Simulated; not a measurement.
Single-point calculation of La3In

System: La3In (Pm-3m, 4 atoms in the cell).
Method: DFT, r2SCAN, plane waves, PAW, no spin polarisation.

The structure was built on a prototype by a generator; it need not be a known phase.

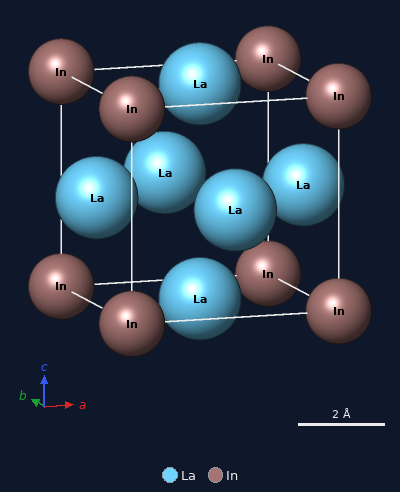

*The structure as given in the input (spheres-only view of the cell of the calculation, seen slightly off an axis). An atom can appear more than once, as a periodic image.*

### The input
```yaml
crystal:
  lattice:
    - [5.085402317, 0.0, 0.0]
    - [0.0, 5.085402317, 0.0]
    - [0.0, 0.0, 5.085402317]
  atoms:
    - { symbol: La, position: [0.0, 0.5, 0.5] }
    - { symbol: La, position: [0.5, 0.5, 0.0] }
    - { symbol: La, position: [0.5, 0.0, 0.5] }
    - { symbol: In, position: [0.0, 0.0, 0.0] }
basis:
  ecutwfc: "400 eV"
  ecutrho_ratio: 4
kpoints:
  mp_grid: { grid: [8, 8, 8] }
hamiltonian:
  xc: r2scan
scf:
  occupations: { method: fermi_dirac, width: 0.2 }
  initial_density: { chi_scale: 0.0 }
output:
  forces: true
  stress: true
  write_density: true
  write_potential: true
  elf: true
  volumetric_format: npy
```

Machine: 4 threads of Arm Neoverse V2, 24 GiB of memory available, shared host.

Command:
```bash
dft run input.yaml --threads 4 --pin off --max-ram 9216MiB --backend cpu --events-out ev --progress --plain --runs-dir out
```

### What the program printed
```
Warning: basis.ecutwfc = 400 eV is below the records' recommended 500 eV, and the density's cutoff is lower with it unless basis.ecutrho_ratio is high enough to keep the records' density cutoff: compare with a run at a higher cutoff
Warning: basis.ecutrho_ratio = 4 (ecutrho = 1600 eV) is below the records' recommended 2000 eV
band count auto-derived: 30 (N_el = 46.0; filled up to band 23; 28 by the electrons, moments and atoms)
Engine: dft, aarch64-unknown-linux-gnu
Pseudopotentials: kind: paw
Pseudopotential: La, paw, valence charge 11, recommended cutoff 500 eV (meta_gga), La.paw
Pseudopotential: In, paw, valence charge 13, recommended cutoff 500 eV (meta_gga), In.paw
Functional definition: r2SCAN
  parameter k0 = 0.174
  parameter k1 = 0.065
  parameter a1 = 4.9479
  exchange = r2scan_x(k0 = k0, k1 = k1, a1 = a1)
  correlation = r2scan_c
Crystal: 4 atoms, lattice volume = 131.515 Å³
Basis set: ecut = 400 eV, 2373 PW (Γ), exchange–correlation on 144×144×144 points (64 copies of the dense FFT grid, shifted against one another)
Bands: 30, of which v1, the nominal top of the filled ones, is band 23 counted from 1 (22 counted from 0)
Symmetry: 48 space group operations
Space group: Pm-3m (ITA 221), of the structure as read, at distance tolerance 5.1e-5 Å
k-points: 35 of 512
Non-local potential: La, projectors of the file, l = 0: 3, l = 1: 2, l = 2: 2, l = 3: 3
Non-local potential: In, projectors of the file, l = 0: 2, l = 1: 2, l = 2: 2, l = 3: 2
PAW form: soft (Blöchl's): semilocal exchange-correlation on the pseudo side does not see the compensation charge
PAW frozen core: La, regenerated for the run's functional (the file was generated under x = pbe(κ = 0.804, μ = 0.2195149727645171), c = pbe(β = 0.06672455060314922))
PAW frozen core: In, regenerated for the run's functional (the file was generated under x = pbe(κ = 0.804, μ = 0.2195149727645171), c = pbe(β = 0.06672455060314922))
PAW one-centre angular grid: La, 974 points (default); XC on 160 Gauss nodes
PAW one-centre angular grid: In, 590 points (default); XC on 289 of its mesh's 2783 points in the sphere
Initial density: superposition of atomic densities (chi_scale 0, normalization cell)
Initial wavefunctions: pseudopotential atomic-orbital guess
Functional: x = r2scan, c = r2scan; τ floored in thin density (d = 2e-4 eV/Å³)
iter 1 solved again at ethr=2.61e-3 eV; its pass at ethr=3.10e-3 eV (dr2=1.20e0 eV) is discarded
SCF iter   1: F=—  HF=-24407.823966 eV  |F-HF|=—  |Δ(HF+E_count)|=         —  Δρ=2.72e-2  dr2=1.21e0  dr2_τ=1.25e-2  ethr=2.61e-3  ⟨swp⟩=1.0  Hψ=6030  notcnv=0
preconditioner: auto → Kerker (q_TF=auto, 2.290 Å⁻¹)  [metal: Δε(μ)=0.026 eV  Ē_g=12.964 eV  σ=0.200 eV  W_gap=0.03  n_scr=26 (ndim 8)  ℏωp=20.5 eV  f_vac=0.000  D(μ)=4.65/eV (n_scr^D=32)]
SCF iter   2: F=—  HF=-24407.775894 eV  |F-HF|=—  |Δ(HF+E_count)|=   4.81e-2  Δρ=1.56e-2  dr2=3.79e-1  dr2_τ=1.02e-2  ethr=2.61e-3  ⟨swp⟩=4.0  Hψ=2098  notcnv=0
SCF iter   3: F=—  HF=-24407.703138 eV  |F-HF|=—  |Δ(HF+E_count)|=   7.28e-2  Δρ=2.80e-3  dr2=1.89e-2  dr2_τ=4.01e-4  ethr=8.25e-4  ⟨swp⟩=4.2  Hψ=2303  notcnv=0
SCF iter   4: F=—  HF=-24407.706893 eV  |F-HF|=—  |Δ(HF+E_count)|=   3.76e-3  Δρ=1.16e-3  dr2=2.88e-3  dr2_τ=4.52e-5  ethr=4.10e-5  ⟨swp⟩=2.3  Hψ=2125  notcnv=0
SCF iter   5: F=—  HF=-24407.707523 eV  |F-HF|=—  |Δ(HF+E_count)|=   6.30e-4  Δρ=2.45e-4  dr2=1.61e-4  dr2_τ=1.89e-6  ethr=6.25e-6  ⟨swp⟩=2.3  Hψ=1607  notcnv=0
SCF iter   6: F=—  HF=-24407.707560 eV  |F-HF|=—  |Δ(HF+E_count)|=   3.64e-5  Δρ=6.94e-5  dr2=1.31e-5  dr2_τ=2.31e-7  ethr=3.50e-7  ⟨swp⟩=2.4  Hψ=2025  notcnv=0
SCF iter   7: F=—  HF=-24407.707559 eV  |F-HF|=—  |Δ(HF+E_count)|=   3.97e-7  Δρ=2.72e-5  dr2=1.08e-6  dr2_τ=2.75e-8  ethr=2.84e-8  ⟨swp⟩=2.4  Hψ=1744  notcnv=0
SCF iter   8: F=-24407.707560 eV  HF=-24407.707560 eV  |F-HF|=1.95e-8  |Δ(HF+E_count)|=   5.03e-7  Δρ=6.46e-6  dr2=7.65e-8  dr2_τ=6.80e-10  ethr=2.17e-10  ⟨swp⟩=8.6  Hψ=9773  notcnv=0
SCF 1 converged in 8 iterations: F = -24407.707560 eV  dr2 = 7.65e-8
  greatest PAW one-centre occupation: 0.978 electrons in one spin orbital (limit 2), on the In atom at site 3 (counted from 0), in its partial waves of l = 2
```

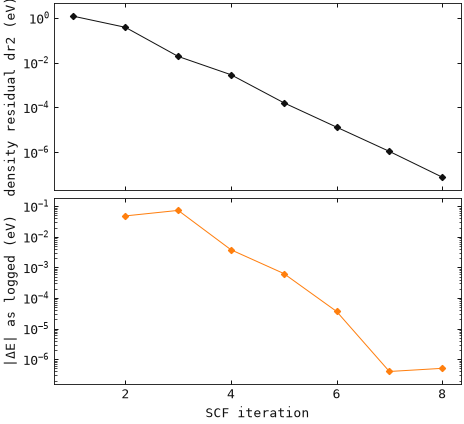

*Convergence of the self-consistent field: density residual dr2 and size of the energy change against the SCF iteration.*

The residual falls at every step.

```
SCF converged after 8 iterations
Free energy (F): -24407.707560 eV
Harris-Foulkes:  -24407.707560 eV  (|F-HF|=1.95e-8)
Internal energy: -24407.080694 eV  (E = F + TS)
E sigma→0 (E₀):  -24407.394127 eV
Entropy (-TS):   -0.626865 eV (-156.716 meV/atom)
Fermi energy:    11.413229 eV
--- Per-component energies (eV) ---
  E_band       = -150.723232
  E_kinetic    = 822.221171
  E_local      = -2116.501190  (includes V_loc(G=0)·N_el)
  E_nonlocal   = 646.106199
  E_hartree    = 775.904632
  E_xc         = -598.008044
  E_vxc        = -589.552142  (∫ρ·V_xc dr)
  E_paw        = -20494.570566  (= ΣΔE_a)
  E_vpaw       = -497.334365  (= ΣTr[D̂ρ^β])
  E_aug_tail   = 0.000025  (compensation charges beyond the density's cutoff)
  E_vtau       = 32.528347  (kinetic-family band-sum trace: ∫τ·v_τ [+ j·A + Jᵃ·Aᵃ] dr)
  E_ewald      = -3443.404004
  E_core_change = 1.171083  (= ΣΔE_core)
  E_smearing   = -0.626865  (= −TS)
  E_closure    = -0.000000  (closes the sum)
  Σ components = -24407.707560   (vs F -24407.707560, Δ=0.00e0)
--- Forces (eV/Å), atoms counted from 1 ---
  atom   1  La     0.00000000    -0.00000000     0.00000000
  atom   2  La     0.00000000    -0.00000000     0.00000000
  atom   3  La     0.00000000    -0.00000000     0.00000000
  atom   4  In    -0.00000000     0.00000000     0.00000000
  max |Σ_I F_I| component: 3.67e-29 eV/Å
--- Stress (GPa, compression-positive) ---
        0.094081       0.000000       0.000000
        0.000000       0.094081       0.000000
       -0.000000       0.000000       0.094081
  P = ⅓ Tr σ = 0.0941 GPa (0.941 kbar)
--- Band table (eV; the first three rows and the last of 35) ---
  k-point 0: bands = ["-22.6395", "-22.3062", "-22.3062", "-6.4877", "-6.4877", "-6.4877", "-5.6102", "-5.6102", "-5.6102", "-5.1852", "-5.1852", "-5.1852", "-2.8426", "-2.8426", "-2.8426", "-2.8322", "-2.8322", "5.2712", "8.5855", "10.5496", "10.5496", "10.5496", "10.5770", "10.5770", "12.2432", "12.2432", "12.2432", "13.1146", "13.5332", "13.5332"]
  k-point 1: bands = ["-22.6285", "-22.3177", "-22.3061", "-6.4621", "-6.4621", "-6.4494", "-5.6239", "-5.6239", "-5.6196", "-5.2491", "-5.2070", "-5.2070", "-2.8425", "-2.8373", "-2.8373", "-2.8304", "-2.8280", "5.3922", "8.7402", "10.3929", "10.5864", "10.5864", "10.5898", "10.7312", "12.1782", "12.1953", "12.1953", "13.0488", "13.4740", "13.5363"]
  k-point 2: bands = ["-22.5979", "-22.3495", "-22.3055", "-6.3925", "-6.3925", "-6.3365", "-5.6666", "-5.6666", "-5.6422", "-5.4229", "-5.2575", "-5.2575", "-2.8422", "-2.8261", "-2.8246", "-2.8246", "-2.8178", "5.7214", "9.1596", "9.8357", "10.6284", "10.6284", "10.6973", "11.1632", "12.2206", "12.2206", "12.2712", "12.8716", "13.2783", "13.5158"]
  k-point 34: bands = ["-22.4148", "-22.4148", "-22.4148", "-6.9956", "-6.3631", "-6.3631", "-6.3631", "-5.2335", "-5.2335", "-5.1749", "-5.1749", "-5.1749", "-2.8408", "-2.8408", "-2.8408", "-2.8163", "-2.8163", "5.7786", "10.3389", "10.3389", "10.3389", "11.5721", "11.5721", "11.5721", "12.8473", "12.9870", "12.9870", "12.9870", "13.2138", "13.2138"]
```

### File rho_z.tsv
```
# z_ang	rho[e/angstrom^3]
# format = dft-planar-average/11
# lattice	5.085402317	0.000000000	0.000000000
# lattice	0.000000000	5.085402317	0.000000000
# lattice	0.000000000	0.000000000	5.085402317
# sites	4
# site	57	0.000000000	2.542701158	2.542701158
# site	57	2.542701158	2.542701158	0.000000000
# site	57	2.542701158	0.000000000	2.542701158
# site	49	0.000000000	0.000000000	0.000000000
0.000000	7.090782e-1
0.141261	6.762964e-1
0.282522	5.909661e-1
0.423784	4.813215e-1
0.565045	3.728959e-1
0.706306	2.812842e-1
0.847567	2.130480e-1
0.988828	1.681286e-1
1.130089	1.438077e-1
1.271351	1.383358e-1
1.412612	1.521583e-1
1.553873	1.873400e-1
1.695134	2.434953e-1
1.836395	3.122028e-1
1.977656	3.779584e-1
2.118918	4.277969e-1
2.260179	4.588846e-1
2.401440	4.752188e-1
2.542701	4.803431e-1
2.683962	4.752188e-1
2.825224	4.588846e-1
2.966485	4.277969e-1
3.107746	3.779584e-1
3.249007	3.122028e-1
3.390268	2.434953e-1
3.531529	1.873400e-1
3.672791	1.521583e-1
3.814052	1.383358e-1
3.955313	1.438077e-1
4.096574	1.681286e-1
4.237835	2.130480e-1
4.379096	2.812842e-1
4.520358	3.728959e-1
4.661619	4.813215e-1
4.802880	5.909661e-1
4.944141	6.762964e-1
```

### Summary

- outcome: converged
- space group (tolerance 0.01 Å): Pm-3m (221)
- electrons treated: 46
- free energy: −24407.7076 eV
- Fermi energy: 11.413 eV
- pressure: 0.09 GPa
- largest force (length of the vector): under 0.001 eV/Å
- wall time: 6.1 s (CPU time 23 s)
- peak memory: 0.64 GiB

Settings chosen away from the usual ones: scf.occupations.method = "fermi_dirac", scf.occupations.width = 0.2, scf.initial_density.chi_scale = 0.0, basis.ecutwfc = "400 eV". These settings are looser than, or depart from, a standard set-up, so the numbers are not reference values for this system. The program warns: the cutoff is below the recommended one.
